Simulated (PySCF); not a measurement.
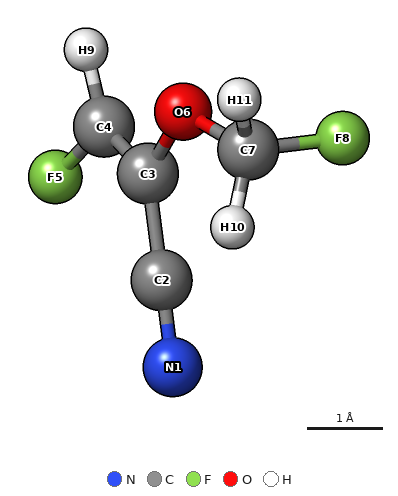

Fig. 1: The structure as given in the input (ball-and-stick view, seen at a tilt; atoms are numbered from 1 in the order of the input).

NMR shielding calculation, with input and output: C4H3F2NO

C4H3F2NO, computed with GIAO PBE0/pcSseg-1 NMR shielding, non-relativistic, gas phase (PySCF 2.14.0).

The geometry comes from this level: GFN2-xTB, MD frame at 250 fs, 300 K. It belongs to a series of runs on one base structure; here: MD frame at 250 fs, 300 K. Figures and captions count atoms from 1; the log counts them from 0 in places.

### The input
```
{"job": {"kind": "nmr", "xc": "PBE0", "basis": "pcSseg-1", "pop": false}, "charge": 0, "multiplicity": 1}
N      0.037100     1.712600    -1.481200
C      0.165700     0.788700    -0.766900
C      0.366700    -0.361800     0.083200
C      1.547200    -0.988700     0.263600
F      2.695900    -0.469300    -0.183300
O     -0.654900    -0.940700     0.723600
C     -1.954300    -0.563900     0.384000
F     -2.402000    -1.385300    -0.586600
H      1.681300    -1.737400     1.000500
H     -1.963600     0.458600     0.043700
H     -2.568400    -0.768600     1.296800
```

The first line tells a small driver script what to run in PySCF; the rest is the geometry in Å.

Run on 1 CPU thread, shared host.

Command:
```bash
OMP_NUM_THREADS=1 python <driver script> task.json out
```

### Log
```
coarse grid: 10528 points
cycle   1  E = -483.0563735312  dE =  1.346e+00  |g| = 8.329e-01  |ddm| = 3.137e+00
cycle   2  E = -482.7458501500  dE =  3.105e-01  |g| = 1.503e+00  |ddm| = 1.661e+00
cycle   3  E = -483.1611671722  dE = -4.153e-01  |g| = 3.145e-01  |ddm| = 1.228e+00
cycle   4  E = -483.1804617451  dE = -1.929e-02  |g| = 8.273e-02  |ddm| = 2.364e-01
cycle   5  E = -483.1817640261  dE = -1.302e-03  |g| = 1.557e-02  |ddm| = 6.352e-02
cycle   6  E = -483.1817976788  dE = -3.365e-05  |g| = 8.474e-03  |ddm| = 1.572e-02
cycle   7  E = -483.1818120210  dE = -1.434e-05  |g| = 1.882e-03  |ddm| = 7.245e-03
cycle   8  E = -483.1818127860  dE = -7.650e-07  |g| = 4.938e-04  |ddm| = 1.822e-03
final grid: 106360 points
cycle   9  E = -483.2511404473  dE = -2.967e-05  |g| = 9.836e-03  |ddm| = 2.335e-02
cycle  10  E = -483.2511219420  dE =  1.851e-05  |g| = 1.444e-02  |ddm| = 1.484e-02
cycle  11  E = -483.2511570936  dE = -3.515e-05  |g| = 1.498e-03  |ddm| = 9.336e-03
cycle  12  E = -483.2511575335  dE = -4.400e-07  |g| = 6.478e-04  |ddm| = 1.472e-03
cycle  13  E = -483.2511576089  dE = -7.536e-08  |g| = 2.161e-04  |ddm| = 5.565e-04
cycle  14  E = -483.2511576165  dE = -7.629e-09  |g| = 9.997e-05  |ddm| = 1.959e-04
cycle  15  E = -483.2511576187  dE = -2.134e-09  |g| = 1.539e-05  |ddm| = 8.324e-05
cycle  16  E = -483.2511576187  dE = -4.752e-11  |g| = 5.992e-06  |ddm| = 1.723e-05
```

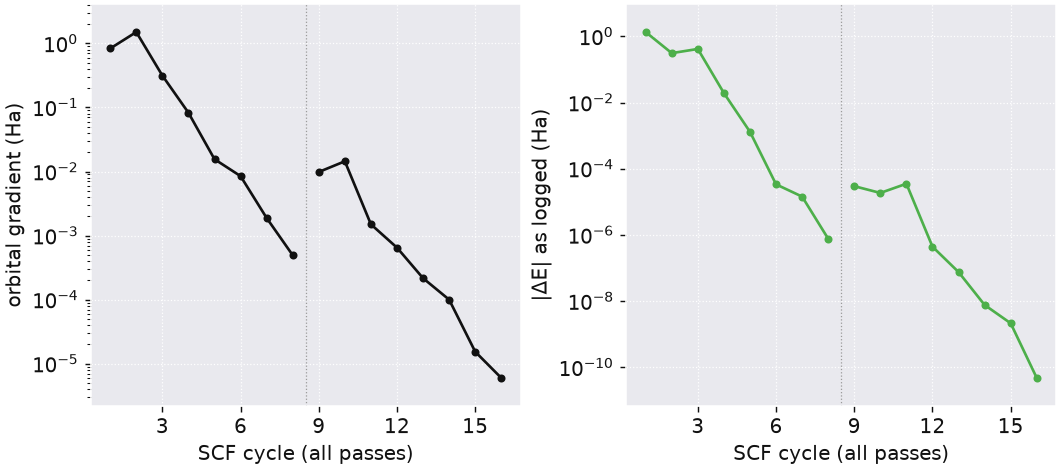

Fig. 2: Convergence of the self-consistent field: orbital gradient and size of the energy change against the SCF cycle. The dotted line marks the change from a coarse to the final integration grid. The first 8 cycles use a coarse grid, the final grid takes over at cycle 9, and the field converges after 16 cycles in all.

```
converged SCF energy = -483.2511576187

GIAO shielding tensors (ppm)
atom      isotropic    diamagn.    paramagn.     s11        s22        s33       span
  0 N     -102.729     338.199    -440.927   -286.732   -207.732    186.277    473.009
  1 C       68.668     260.631    -191.963    -44.781    -41.860    292.645    337.426
  2 C       54.315     254.376    -200.061    -23.805     88.088     98.663    122.468
  3 C       19.834     245.539    -225.705    -75.833     51.128     84.207    160.040
  4 F      319.454     469.524    -150.070    236.642    279.675    442.046    205.404
  5 O      221.867     397.390    -175.523    147.038    222.508    296.056    149.017
  6 C       81.805     240.177    -158.372     58.070     82.328    105.018     46.948
  7 F      341.279     470.431    -129.152    241.095    338.985    443.758    202.663
  8 H       23.836      28.989      -5.154     21.060     22.288     28.160      7.099
  9 H       25.828      29.166      -3.338     22.830     26.862     27.791      4.961
 10 H       25.432      26.426      -0.994     20.832     25.347     30.118      9.286
```

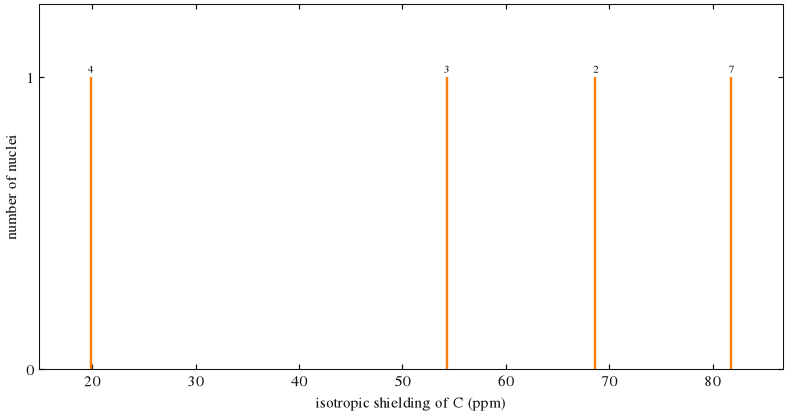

Fig. 3: Isotropic shieldings of the carbon nuclei in this fixed geometry, labelled by atom number; shielding grows to the right, so chemical shift grows to the left. The least shielded is C4 (19.8 ppm), the most shielded C7 (81.8 ppm).

### Results in brief

```csv
quantity,value
outcome,converged
total energy,−483.251158 hartree
HOMO,−7.56 eV
LUMO,−1.78 eV
dipole moment,3.39 D
"isotropic shielding, N",−102.7 ppm
"isotropic shielding, C",19.8 to 81.8 ppm
"isotropic shielding, F",319.5 to 341.3 ppm
"isotropic shielding, O",221.9 ppm
"isotropic shielding, H",23.8 to 25.8 ppm
wall time,37 s
peak memory,0.7 GiB
```

Hardware used: one thread of AMD EPYC. The machine was shared with other jobs.
